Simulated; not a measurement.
## Pulling apart: C2, between Pd (111) faces with pyramids

Wanted: the geometry, energy and conductance at each step of a pull.

Program: an electronic-structure code. Level of theory: DFT PBE, plane waves, PAW; relaxation of a junction, electrodes held but for their tips, in the first sound run; inputs show where later runs differ. Results are calculated unless marked as measured.

## (1) The structure

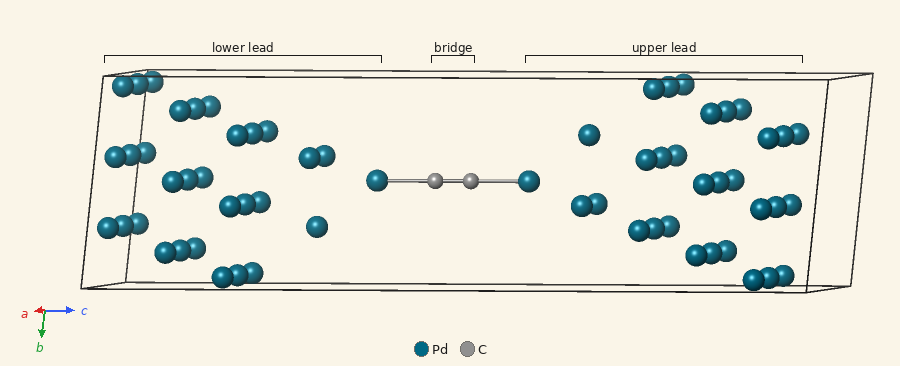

Start, viewed from the side, with the c axis across the page; palladium blue, carbon grey.

The cell holds 64 atoms: 62 Pd and 2 C. Its edges and angles: a = 8.358 Å, b = 8.358 Å, c = 25.489 Å, α = 90.0°, β = 90.0°, γ = 60.0°. Electrodes: Pd (111) 3x3 face with a four-atom pyramid; the apex atoms were set 5.335 Å apart. Regions: lower lead, 31 atoms (31 Pd); bridge, 2 atoms (2 C); upper lead, 31 atoms (31 Pd). The structure is stacked along c, and the current runs across the ab planes.

## (2) Relaxing the junction, displacement 0 Å

The bridge and the electrodes' tips relax, while 54 atoms stay at the lead's spacing, so that the ends still repeat as a lead.

Contents of input.yaml:

```yaml
crystal:
  lattice:
    - [8.3580021536, 0.0, 0.0]
    - [4.1790010768, 7.2382421899, 0.0]
    - [0.0, 0.0, 25.489374137]
  atoms:
    - { symbol: Pd, position: [0.722222222, 0.722222222, 0.0] }
    - { symbol: Pd, position: [0.722222222, 0.055555556, 0.0] }
    - { symbol: Pd, position: [0.722222222, 0.388888889, 0.0] }
    - { symbol: Pd, position: [0.055555556, 0.722222222, 0.0] }
    - { symbol: Pd, position: [0.055555556, 0.055555556, 0.0] }
    - { symbol: Pd, position: [0.055555556, 0.388888889, 0.0] }
    - { symbol: Pd, position: [0.388888889, 0.722222222, 0.0] }
    - { symbol: Pd, position: [0.388888889, 0.055555556, 0.0] }
    - { symbol: Pd, position: [0.388888889, 0.388888889, 0.0] }
    - { symbol: Pd, position: [0.833333333, 0.833333333, 0.089243465] }
    - { symbol: Pd, position: [0.833333333, 0.166666667, 0.089243465] }
    - { symbol: Pd, position: [0.833333333, 0.5, 0.089243465] }
    - { symbol: Pd, position: [0.166666667, 0.833333333, 0.089243465] }
    - { symbol: Pd, position: [0.166666667, 0.166666667, 0.089243465] }
    - { symbol: Pd, position: [0.166666667, 0.5, 0.089243465] }
    - { symbol: Pd, position: [0.5, 0.833333333, 0.089243465] }
    - { symbol: Pd, position: [0.5, 0.166666667, 0.089243465] }
    - { symbol: Pd, position: [0.5, 0.5, 0.089243465] }
    - { symbol: Pd, position: [0.944444444, 0.944444444, 0.178486929] }
    - { symbol: Pd, position: [0.944444444, 0.277777778, 0.178486929] }
    - { symbol: Pd, position: [0.944444444, 0.611111111, 0.178486929] }
    - { symbol: Pd, position: [0.277777778, 0.944444444, 0.178486929] }
    - { symbol: Pd, position: [0.277777778, 0.277777778, 0.178486929] }
    - { symbol: Pd, position: [0.277777778, 0.611111111, 0.178486929] }
    - { symbol: Pd, position: [0.611111111, 0.944444444, 0.178486929] }
    - { symbol: Pd, position: [0.611111111, 0.277777778, 0.178486929] }
    - { symbol: Pd, position: [0.611111111, 0.611111111, 0.178486929] }
    - { symbol: Pd, position: [0.388888889, 0.388888889, 0.267730394] }
    - { symbol: Pd, position: [0.722222222, 0.388888889, 0.267730394] }
    - { symbol: Pd, position: [0.388888889, 0.722222222, 0.267730394] }
    - { symbol: Pd, position: [0.5, 0.5, 0.350726816] }
    - { symbol: C, position: [0.5, 0.5, 0.430858246] }
    - { symbol: C, position: [0.5, 0.5, 0.479898289] }
    - { symbol: Pd, position: [0.5, 0.5, 0.560029719] }
    - { symbol: Pd, position: [0.611111111, 0.611111111, 0.643026141] }
    - { symbol: Pd, position: [0.277777778, 0.611111111, 0.643026141] }
    - { symbol: Pd, position: [0.611111111, 0.277777778, 0.643026141] }
    - { symbol: Pd, position: [0.388888889, 0.388888889, 0.732269606] }
    - { symbol: Pd, position: [0.388888889, 0.722222222, 0.732269606] }
    - { symbol: Pd, position: [0.388888889, 0.055555556, 0.732269606] }
    - { symbol: Pd, position: [0.722222222, 0.388888889, 0.732269606] }
    - { symbol: Pd, position: [0.722222222, 0.722222222, 0.732269606] }
    - { symbol: Pd, position: [0.722222222, 0.055555556, 0.732269606] }
    - { symbol: Pd, position: [0.055555556, 0.388888889, 0.732269606] }
    - { symbol: Pd, position: [0.055555556, 0.722222222, 0.732269606] }
    - { symbol: Pd, position: [0.055555556, 0.055555556, 0.732269606] }
    - { symbol: Pd, position: [0.5, 0.5, 0.821513071] }
    - { symbol: Pd, position: [0.5, 0.833333333, 0.821513071] }
    - { symbol: Pd, position: [0.5, 0.166666667, 0.821513071] }
    - { symbol: Pd, position: [0.833333333, 0.5, 0.821513071] }
    - { symbol: Pd, position: [0.833333333, 0.833333333, 0.821513071] }
    - { symbol: Pd, position: [0.833333333, 0.166666667, 0.821513071] }
    - { symbol: Pd, position: [0.166666667, 0.5, 0.821513071] }
    - { symbol: Pd, position: [0.166666667, 0.833333333, 0.821513071] }
    - { symbol: Pd, position: [0.166666667, 0.166666667, 0.821513071] }
    - { symbol: Pd, position: [0.611111111, 0.611111111, 0.910756535] }
    - { symbol: Pd, position: [0.611111111, 0.944444444, 0.910756535] }
    - { symbol: Pd, position: [0.611111111, 0.277777778, 0.910756535] }
    - { symbol: Pd, position: [0.944444444, 0.611111111, 0.910756535] }
    - { symbol: Pd, position: [0.944444444, 0.944444444, 0.910756535] }
    - { symbol: Pd, position: [0.944444444, 0.277777778, 0.910756535] }
    - { symbol: Pd, position: [0.277777778, 0.611111111, 0.910756535] }
    - { symbol: Pd, position: [0.277777778, 0.944444444, 0.910756535] }
    - { symbol: Pd, position: [0.277777778, 0.277777778, 0.910756535] }
kpoints:
  mp_grid: { grid: [2, 2, 1] }
scf:
  occupations: { method: fermi_dirac, width: 0.1 }
hamiltonian:
  xc: pbe
relax:
  constraints:
    - { sites: [0, 1, 2, 3, 4, 5, 6, 7, 8, 9, 10, 11, 12, 13, 14, 15, 16, 17, 18, 19, 20, 21, 22, 23, 24, 25, 26, 37, 38, 39, 40, 41, 42, 43, 44, 45, 46, 47, 48, 49, 50, 51, 52, 53, 54, 55, 56, 57, 58, 59, 60, 61, 62, 63] }
  f_tol: 0.05
  max_steps: 45
```

Launch:

```sh
dft run input.yaml --threads 16 --pin off --max-ram 61440MiB --backend cuda --events-out ev --progress --plain --runs-dir out --max-vram 78GiB
```

Numbers of over 12 decimals in the logs are rounded to 6 here.

Output:

```text
Engine: dft, aarch64-unknown-linux-gnu
Pseudopotentials: kind: paw
Pseudopotential: Pd, paw, valence charge 18, recommended cutoff 420 eV (normal), Pd.paw
Pseudopotential: C, paw, valence charge 4, recommended cutoff 420 eV (normal), C.paw
Functional definition: PBE
  parameter kappa = 0.804
  parameter beta = 0.066725
  exchange = pbe_x(kappa = kappa, mu = beta*pi^2/3)
  correlation = pbe_c(beta = beta)
[...]
Crystal: 64 atoms, lattice volume = 1542.037 Å³
Basis set: ecut = 420 eV, 29965 PW (Γ), exchange–correlation on 120×120×360 points (8 copies of the dense FFT grid, shifted against one another)
Bands: 675, of which v1, the nominal top of the filled ones, is band 562 counted from 1 (561 counted from 0)
Symmetry: 12 space group operations
Space group: P-3m1 (ITA 164), of the structure as read, at distance tolerance 1.2e-4 Å
k-points: 2 of 4
Non-local potential: Pd, projectors of the file, l = 0: 2, l = 1: 2, l = 2: 2, l = 3: 1
Non-local potential: C, projectors of the file, l = 0: 2, l = 1: 2, l = 2: 1
PAW form: soft (Blöchl's): semilocal exchange-correlation on the pseudo side does not see the compensation charge
PAW one-centre angular grid: Pd, 590 points (default); XC on 64 Gauss nodes
PAW one-centre angular grid: C, 110 points (default); XC on 64 Gauss nodes
Initial density: superposition of atomic densities (neutral atoms: chi_scale 0, normalization atom), corrected by the library's trained network
Initial wavefunctions: pseudopotential atomic-orbital guess
[...]
Functional: x = pbe(κ = 0.804, μ = 0.219515), c = pbe(β = 0.066725)
SCF iter   1: F=—  HF=-432802.048033 eV  |F-HF|=—  |Δ(HF+E_count)|=         —  Δρ=2.09e-2  dr2=1.19e2  ethr=1.77e-3  ⟨swp⟩=6.5  Hψ=4922  notcnv=0  defer=121
preconditioner: auto → LDOS  [metal: Δε(μ)=0.010 eV  Ē_g=7.077 eV  σ=0.100 eV  W_gap=0.03  n_scr=434 (ndim 8)  ℏωp=23.7 eV  f_vac=0.329  D(μ)=128.84/eV (n_scr^D=1530)  β→1.0]
SCF iter   2: F=—  HF=-432801.254324 eV  |F-HF|=—  |Δ(HF+E_count)|=   7.94e-1  Δρ=1.25e-2  dr2=2.10e1  ethr=1.77e-3  ⟨swp⟩=2.0  Hψ=1581  notcnv=0  defer=137
[...]
SCF iter   9: F=-432801.004858 eV  HF=-432801.004906 eV  |F-HF|=4.84e-5  |Δ(HF+E_count)|=   1.22e-5  Δρ=2.52e-5  dr2=5.00e-5  ethr=5.56e-9  ⟨swp⟩=3.0  Hψ=4437  notcnv=0
SCF 1 converged in 9 iterations: F = -432801.004858 eV  dr2 = 5.00e-5
  greatest PAW one-centre occupation: 0.999 electrons in one spin orbital (limit 2), on the Pd atom at site 36 (counted from 0), in its partial waves of l = 0
relax step   1: F+E_penalty+E_count = -432801.00485781 eV  Δ(F+E_penalty+E_count) = +0.000e0 eV  max|allowed force component| = 3.152e0 eV/Å  Δτ_max = 0.0000 Å  (9 SCF iters, dr2 threshold 6.25e-5 eV, accepted)
[...]
iter 1 solved again at ethr=2.04e-3 eV; its pass at ethr=3.10e-3 eV (dr2=2.30e1 eV) is discarded
SCF iter   1: F=—  HF=-432801.451993 eV  |F-HF|=—  |Δ(HF+E_count)|=         —  Δρ=1.39e-2  dr2=2.17e1  ethr=2.04e-3  ⟨swp⟩=1.0  Hψ=4255  notcnv=0  defer=141
preconditioner: auto → LDOS  [metal: Δε(μ)=0.013 eV  Ē_g=7.237 eV  σ=0.100 eV  W_gap=0.03  n_scr=434 (ndim 8)  ℏωp=23.7 eV  f_vac=0.333  D(μ)=134.62/eV (n_scr^D=1592)  β→1.0]
SCF iter   2: F=—  HF=-432801.213909 eV  |F-HF|=—  |Δ(HF+E_count)|=   2.38e-1  Δρ=4.72e-3  dr2=8.29e-1  ethr=1.93e-3  ⟨swp⟩=2.0  Hψ=1512  notcnv=0  defer=141
[...]
SCF iter   9: F=-432801.174205 eV  HF=-432801.174251 eV  |F-HF|=4.63e-5  |Δ(HF+E_count)|=   6.87e-6  Δρ=3.43e-5  dr2=4.96e-5  ethr=8.90e-9  ⟨swp⟩=2.5  Hψ=4005  notcnv=0
SCF 2 converged in 9 iterations: F = -432801.174205 eV  dr2 = 4.96e-5
relax step   2: F+E_penalty+E_count = -432801.17420482 eV  Δ(F+E_penalty+E_count) = -1.693e-1 eV  max|allowed force component| = 1.381e0 eV/Å  Δτ_max = 0.1149 Å  (9 SCF iters, dr2 threshold 1.00e-4 eV, accepted)
[...]
iter 1 solved again at ethr=1.20e-4 eV; its pass at ethr=3.10e-3 eV (dr2=1.35e0 eV) is discarded
[...]
SCF iter   8: F=-432801.270723 eV  HF=-432801.270739 eV  |F-HF|=1.55e-5  |Δ(HF+E_count)|=   8.78e-6  Δρ=2.36e-5  dr2=1.76e-5  ethr=8.90e-9  ⟨swp⟩=2.0  Hψ=3825  notcnv=0
SCF 3 converged in 8 iterations: F = -432801.270723 eV  dr2 = 1.76e-5
[...]
relax step   3: F+E_penalty+E_count = -432801.27072302 eV  Δ(F+E_penalty+E_count) = -9.652e-2 eV  max|allowed force component| = 3.627e-1 eV/Å  Δτ_max = 0.0453 Å  (8 SCF iters, dr2 threshold 1.00e-4 eV, accepted)
[...]
relax step   4: F+E_penalty+E_count = -432801.27313816 eV  Δ(F+E_penalty+E_count) = -2.415e-3 eV  max|allowed force component| = 1.127e-2 eV/Å  Δτ_max = 0.0050 Å  (7 SCF iters, dr2 threshold 9.07e-6 eV, accepted)
[...]
SCF 5 converged in 5 iterations: F = -432801.273145 eV  dr2 = 5.89e-8
relax step   5: F+E_penalty+E_count = -432801.27314541 eV  Δ(F+E_penalty+E_count) = -7.253e-6 eV  max|allowed force component| = 8.074e-3 eV/Å  Δτ_max = 0.0000 Å  (5 SCF iters, accepted)
SCF converged after 5 iterations
[...]
- { symbol: Pd, position: [0.055556, 0.055556, 1.4062501163536467e-10] }
    - { symbol: Pd, position: [0.055556, 0.388889, 1.4062501163536467e-10] }
    - { symbol: Pd, position: [0.388889, 0.722222, 1.4062501163536467e-10] }
    - { symbol: Pd, position: [0.388889, 0.055556, 1.4062501163536467e-10] }
    - { symbol: Pd, position: [0.388889, 0.388889, 1.4062501163536467e-10] }
    - { symbol: Pd, position: [0.833333, 0.833333, 0.089243] }
    - { symbol: Pd, position: [0.833333333, 0.166667, 0.089243] }
    - { symbol: Pd, position: [0.833333, 0.5, 0.089243] }
    - { symbol: Pd, position: [0.166666667, 0.833333, 0.089243] }
    - { symbol: Pd, position: [0.166667, 0.166667, 0.089243] }
    - { symbol: Pd, position: [0.166666667, 0.5, 0.089243] }
    - { symbol: Pd, position: [0.500000, 0.833333, 0.089243] }
    - { symbol: Pd, position: [0.5, 0.166667, 0.089243] }
    - { symbol: Pd, position: [0.500000, 0.5, 0.089243] }
    - { symbol: Pd, position: [0.944444, 0.944444, 0.178487] }
    - { symbol: Pd, position: [0.944444, 0.277778, 0.178487] }
    - { symbol: Pd, position: [0.944444, 0.611111, 0.178487] }
    - { symbol: Pd, position: [0.277778, 0.944444, 0.178487] }
    - { symbol: Pd, position: [0.277777778, 0.277778, 0.178487] }
    - { symbol: Pd, position: [0.277778, 0.611111, 0.178487] }
    - { symbol: Pd, position: [0.611111, 0.944444, 0.178487] }
    - { symbol: Pd, position: [0.611111111, 0.277778, 0.178487] }
    - { symbol: Pd, position: [0.611111111, 0.611111, 0.178487] }
    - { symbol: Pd, position: [0.392185, 0.392185, 0.265678] }
    - { symbol: Pd, position: [0.715629, 0.392185, 0.265678] }
    - { symbol: Pd, position: [0.392185, 0.715629, 0.265678] }
    - { symbol: Pd, position: [0.500000, 0.5, 0.353722] }
    - { symbol: C, position: [0.500000, 0.5, 0.429958] }
    - { symbol: C, position: [0.500000, 0.5, 0.480799] }
    - { symbol: Pd, position: [0.500000, 0.5, 0.557035] }
    - { symbol: Pd, position: [0.607815, 0.607815, 0.645079] }
    - { symbol: Pd, position: [0.284371, 0.607815, 0.645079] }
    - { symbol: Pd, position: [0.607815, 0.284371, 0.645079] }
    - { symbol: Pd, position: [0.388889, 0.388889, 0.732270] }
    - { symbol: Pd, position: [0.388889, 0.722222, 0.732270] }
    - { symbol: Pd, position: [0.388889, 0.055556, 0.732270] }
    - { symbol: Pd, position: [0.722222, 0.388889, 0.732270] }
    - { symbol: Pd, position: [0.722222, 0.722222, 0.732270] }
    - { symbol: Pd, position: [0.722222222, 0.055556, 0.732270] }
    - { symbol: Pd, position: [0.055556, 0.388889, 0.732270] }
    - { symbol: Pd, position: [0.055556, 0.722222, 0.732270] }
    - { symbol: Pd, position: [0.055556, 0.055556, 0.732270] }
[...]
- { symbol: Pd, position: [0.166666667, 0.5, 0.821513] }
    - { symbol: Pd, position: [0.166666667, 0.833333, 0.821513] }
    - { symbol: Pd, position: [0.166667, 0.166667, 0.821513] }
    - { symbol: Pd, position: [0.611111111, 0.611111, 0.910757] }
    - { symbol: Pd, position: [0.611111, 0.944444, 0.910757] }
    - { symbol: Pd, position: [0.611111111, 0.277778, 0.910757] }
    - { symbol: Pd, position: [0.944444, 0.611111, 0.910757] }
    - { symbol: Pd, position: [0.944444, 0.944444, 0.910757] }
    - { symbol: Pd, position: [0.944444, 0.277778, 0.910757] }
    - { symbol: Pd, position: [0.277778, 0.611111, 0.910757] }
    - { symbol: Pd, position: [0.277778, 0.944444, 0.910757] }
    - { symbol: Pd, position: [0.277777778, 0.277778, 0.910757] }
```

Wall time 6.5 s (1 × NVIDIA GB200 with 16 threads of Arm Neoverse V2, shared host); peak memory 1.7 GiB.

Relaxation path:

| step | energy less that of the first step (eV) | largest force component (eV/Å) |
| --- | --- | --- |
| 1 | 0.0000 | 3.1524 |
| 2 | -0.1693 | 1.3810 |
| 3 | -0.2659 | 0.3627 |
| 4 | -0.2683 | 0.0113 |
| 5 | -0.2683 | 0.0081 |

The run keeps the 12 symmetry operations that it works with, so distortions that break them were not tested.

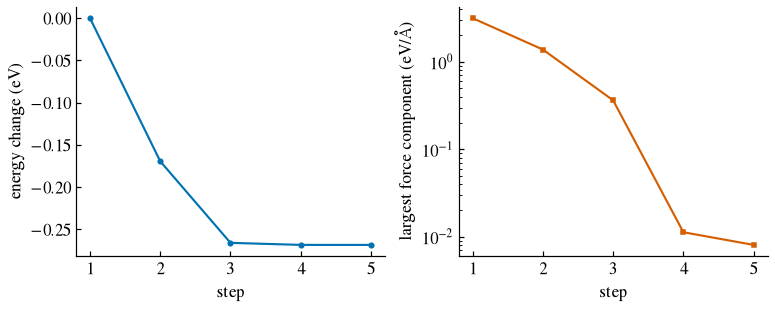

Energy and largest force along the relaxation.

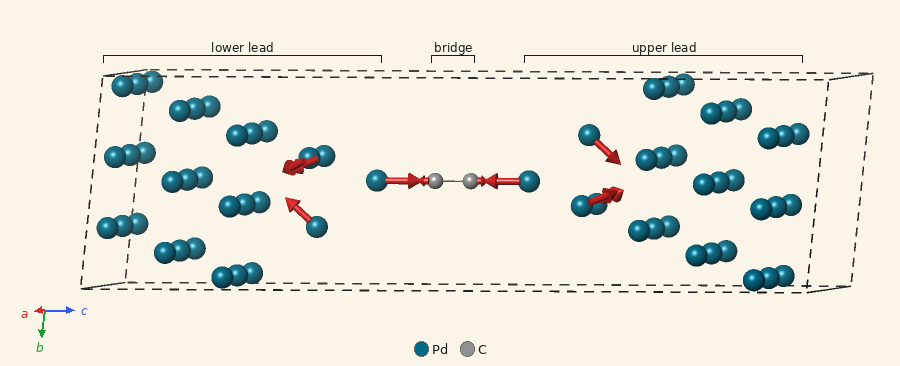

Displacements in the relaxation, exaggerated; the longest in the cell stands for 0.08 Å.

The atoms that moved most (Å):

| atom | dx | dy | dz | length |
| --- | --- | --- | --- | --- |
| Pd31 | 0.000 | 0.000 | 0.076 | 0.076 |
| Pd34 | 0.000 | 0.000 | -0.076 | 0.076 |
| Pd37 | 0.000 | 0.048 | 0.052 | 0.071 |
| Pd36 | 0.041 | -0.024 | 0.052 | 0.071 |
| Pd35 | -0.041 | -0.024 | 0.052 | 0.071 |
| Pd28 | 0.041 | 0.024 | -0.052 | 0.071 |
| Pd29 | -0.041 | 0.024 | -0.052 | 0.071 |
| Pd30 | 0.000 | -0.048 | -0.052 | 0.071 |

This step gave:

```
energy at zero smearing : -432799.1230 eV
```

The largest force component on a free atom ends at 0.008 eV/Å, under the limit of 0.05. The apex atoms end 5.18 Å apart, and their nearest bridge atoms lie at 1.94 Å (Pd–C) and 1.94 Å (Pd–C).

(Continued in part 2 of 6.)

[Logs are printed without paths, hosts, clocks, repeated set-up lines and the standing remarks that a program may print on its own settings, such as how far it seeks lower states.]

[Hosts, paths, dates, database ids (printed as entryN), source tags and the programs' standing remarks are cut or masked in the printed files.]
